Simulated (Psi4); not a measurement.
**Si2H5OF (SMILES O[SiH](F)[SiH3]) at M06-2X/6-31G(d) (spherical functions)**

Aim: the vertical singlet–triplet gap of Si2H5OF at M06-2X/6-31G* (spherical functions), from 2 runs. 

The calculation is run with Psi4 1.11.

3 further runs of the same task are left out: 3 that didn't finish.

### Step 1. The system as given

Si2H5OF: 9 atoms, total charge 0, spin state singlet. SMILES: `O[SiH](F)[SiH3]`. The coordinates come from a PBE0-D4/def2-TZVP relaxation. This is one conformer, not always the lowest.

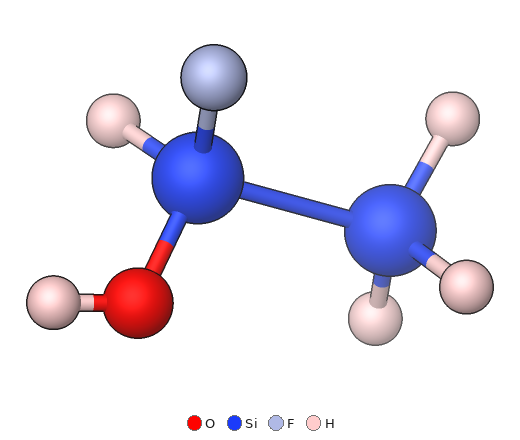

Viewed from a chosen angle; oxygen red, silicon blue, fluorine light blue, hydrogen pink.

### Step 2. Energy and forces at M06-2X/6-31G(d) (spherical functions)

File job.json:

```json
{
  "schema_name": "qcschema_input",
  "schema_version": 1,
  "molecule": {
    "schema_name": "qcschema_molecule",
    "schema_version": 2,
    "symbols": ["O", "Si", "F", "Si", "H", "H", "H", "H", "H"],
    "geometry": [-0.7417175, -1.15424472, 3.34122476, -1.57130727, -0.30349002, 0.48698242, -3.35539771, 2.14257148, 0.60357852, 2.14483915, 0.70127736, -1.68506879, -1.98515729, -1.90030859, 4.42762831, -3.14563811, -2.29677313, -0.71922976, 1.50932426, 1.6262983, -4.26171036, 3.74487026, -1.59719652, -1.91599332, 3.56742498, 2.69399356, -0.30953714],
    "molecular_charge": 0,
    "molecular_multiplicity": 1,
    "fix_symmetry": "c1",
    "fix_com": true,
    "fix_orientation": true
  },
  "driver": "gradient",
  "model": {
    "method": "m06-2x",
    "basis": "6-31G*"
  },
  "keywords": {
    "puream": true,
    "e_convergence": 1e-09,
    "d_convergence": 1e-08,
    "scf_type": "pk",
    "dft_radial_points": 99,
    "dft_spherical_points": 590
  }
}
```

Started as:

```sh
psi4 --qcschema job.json -n 1 --memory 2200MB
```

stdout:

```text
[...]
  Running in c1 symmetry.
[...]
  Nuclear repulsion =  227.836453994188162
[...]
  Multiplicity = 1
[...]
  Nalpha       = 25
  Nbeta        = 25
[...]
    Number of basis functions: 74
[...]
   @RKS iter   1:  -756.85849757536471   -6.13753e-01   7.54570e-03 ADIIS/DIIS
[...]
   @RKS iter  11:  -756.98380557091457    3.41061e-13   2.86187e-09 DIIS
[...]
    Orbital Energies [Eh]
    ---------------------
    Doubly Occupied:
       1A    -67.056809     2A    -66.986659     3A    -25.233781
       4A    -19.648673     5A     -5.596653     6A     -5.542814
       7A     -3.906151     8A     -3.904742     9A     -3.903484
      10A     -3.849802    11A     -3.849763    12A     -3.849617
      13A     -1.315160    14A     -1.136191    15A     -0.669556
      16A     -0.606389    17A     -0.588815    18A     -0.532916
      19A     -0.524093    20A     -0.487120    21A     -0.436021
      22A     -0.414125    23A     -0.407935    24A     -0.406557
      25A     -0.340683
[...]
  @RKS Final Energy:  -756.98380557091457
   => Energetics <=
    Nuclear Repulsion Energy =            227.8364539941881617
    One-Electron Energy =               -1502.8281825509479859
    Two-Electron Energy =                 547.8959227702799808
    DFT Exchange-Correlation Energy =     -29.8879997844346548
    Empirical Dispersion Energy =           0.0000000000000000
    VV10 Nonlocal Energy =                  0.0000000000000000
    Total Energy =                       -756.9838055709145692
[...]
 Multipole Moments:
 ------------------------------------------------------------------------------------
     Multipole            Electronic (a.u.)      Nuclear  (a.u.)        Total (a.u.)
 ------------------------------------------------------------------------------------
 L = 1.  Multiply by 2.5417464519 to convert [e a0] to [Debye]
 Dipole X            :         24.2106135          -24.4120490           -0.2014355
 Dipole Y            :        -14.7267035           14.1442219           -0.5824815
 Dipole Z            :        -12.4564271           12.6099533            0.1535262
 Magnitude           :                                                    0.6351624
[...]
  -Total Gradient:
     Atom            X                  Y                   Z
    ------   -----------------  -----------------  -----------------
       1       -0.007868119221    -0.000137948170    -0.003795516865
       2       -0.002785684461     0.002819559442     0.010425885710
       3        0.004152493937    -0.006076962700    -0.000555794796
       4        0.002582057357     0.001108452623    -0.001530349957
       5        0.005040330453     0.002728821649    -0.004302977400
       6       -0.001554145061    -0.000597951583    -0.000267026616
       7       -0.000750309030     0.000351244796    -0.001092275753
       8        0.000533896136    -0.001232386936     0.000066920289
       9        0.000492726230     0.000973517542     0.000946352737
[...]
```

It took 57 s on 1 thread of Intel Xeon Platinum 8259CL at 2.50GHz (Skylake/Cascade Lake), shared host; peak memory 1.3 GiB.

### Step 3. The triplet, same level

File calc.dat:

```
memory 2200 MB

molecule {
  0 3
  O
  Si 1 R2
  F 2 R3 1 A3
  Si 2 R4 3 A4 1 D4
  H 1 R5 2 A5 3 D5
  H 2 R6 3 A6 1 D6
  H 4 R7 2 A7 6 D7
  H 4 R8 7 A8 2 D8
  H 4 R9 8 A9 7 D9

  R2 = 1.636065
  R3 = 1.60331
  A3 = 110.15924
  R4 = 2.339006
  A4 = 109.29643
  D4 = -117.16473
  R5 = 0.958823
  A5 = 118.86173
  D5 = 71.48264
  R6 = 1.48798
  A6 = 105.01799
  D6 = 119.06696
  R7 = 1.487226
  A7 = 109.58651
  D7 = 59.96519
  R8 = 1.487017
  A8 = 108.82201
  D8 = 119.66221
  R9 = 1.486108
  A9 = 109.40302
  D9 = -119.32438
  symmetry c1
}

set basis 6-31G*
set reference uks
set puream true
set e_convergence 1e-09
set d_convergence 1e-08
set scf_type pk
set dft_radial_points 99
set dft_spherical_points 590
set maxiter 100

gradient('m06-2x')
```

Started as:

```sh
psi4 calc.dat calc.out -n 1
```

calc.out, cut to the lines that bear on the results:

```text
[...]
  Running in c1 symmetry.
[...]
  Nuclear repulsion =  227.836446127082496
[...]
  Multiplicity = 3
[...]
  Nalpha       = 26
  Nbeta        = 24
[...]
    Number of basis functions: 74
[...]
   @UKS iter   1:  -756.59923302629670   -3.54489e-01   7.66206e-03 DIIS/ADIIS
[...]
   @UKS iter  27:  -756.73432982120039   -3.44471e-11   8.02143e-09 DIIS
[...]
   @S^2 Observed:                2.003654702E+00
[...]
  @UKS Final Energy:  -756.73432982120039
   => Energetics <=
    Nuclear Repulsion Energy =            227.8364461270824961
    One-Electron Energy =               -1501.5283535843732352
    Two-Electron Energy =                 546.8139493802145807
    DFT Exchange-Correlation Energy =     -29.8563717441242851
    Empirical Dispersion Energy =           0.0000000000000000
    VV10 Nonlocal Energy =                  0.0000000000000000
    Total Energy =                       -756.7343298212003901
[...]
 Multipole Moments:
 ------------------------------------------------------------------------------------
     Multipole            Electronic (a.u.)      Nuclear  (a.u.)        Total (a.u.)
 ------------------------------------------------------------------------------------
 L = 1.  Multiply by 2.5417464519 to convert [e a0] to [Debye]
 Dipole X            :         -2.9082022            2.4448760           -0.4633262
 Dipole Y            :         -4.7999193            5.2126018            0.4126825
 Dipole Z            :         -0.3836655            0.1737424           -0.2099231
 Magnitude           :                                                    0.6550158
[...]
  -Total Gradient:
     Atom            X                  Y                   Z
    ------   -----------------  -----------------  -----------------
       1       -0.011764526147     0.004528142141     0.001539057535
       2        0.015105092094     0.001273555416     0.001013088319
       3        0.004016513236     0.016814050556     0.007526983226
       4       -0.010679202982    -0.001945747072    -0.007035858907
       5        0.006851225728     0.005861522464     0.005795708698
       6       -0.008190462744    -0.006784775609    -0.010200550262
       7        0.005421058662    -0.006736720406    -0.003912903181
       8       -0.007987798836    -0.015655158749    -0.002291282894
       9        0.007132209079     0.002623352053     0.007704077728
[...]
```

Wall time 2.4 min (1 thread of Intel Xeon Platinum 8259CL at 2.50GHz (Skylake/Cascade Lake), shared host); peak memory 1.3 GiB.

### Step 4. Outcome

At M06-2X/6-31G* (spherical functions):

| quantity | value |
| --- | --- |
| singlet: total energy | -756.98381 Eh |
| singlet: dipole moment | 1.61 D |
| singlet: HOMO energy | -9.27 eV |
| singlet: LUMO energy | 1.11 eV |
| singlet: HOMO–LUMO gap | 10.38 eV |
| singlet: largest force on an atom | 0.574 eV/Å |
| triplet: total energy | -756.73433 Eh |
| triplet: dipole moment | 1.66 D |
| triplet: HOMO energy (highest over α and β) | -2.68 eV |
| triplet: ⟨S²⟩ | 2.004 |
| triplet: largest force on an atom | 0.970 eV/Å |
| vertical energy of the triplet above the singlet | 6.789 eV |

At this shape the triplet lies 6.79 eV (157 kcal/mol) above the singlet. The largest force (singlet) is 0.57 eV/Å: the shape isn't a stationary point for this species at this level.
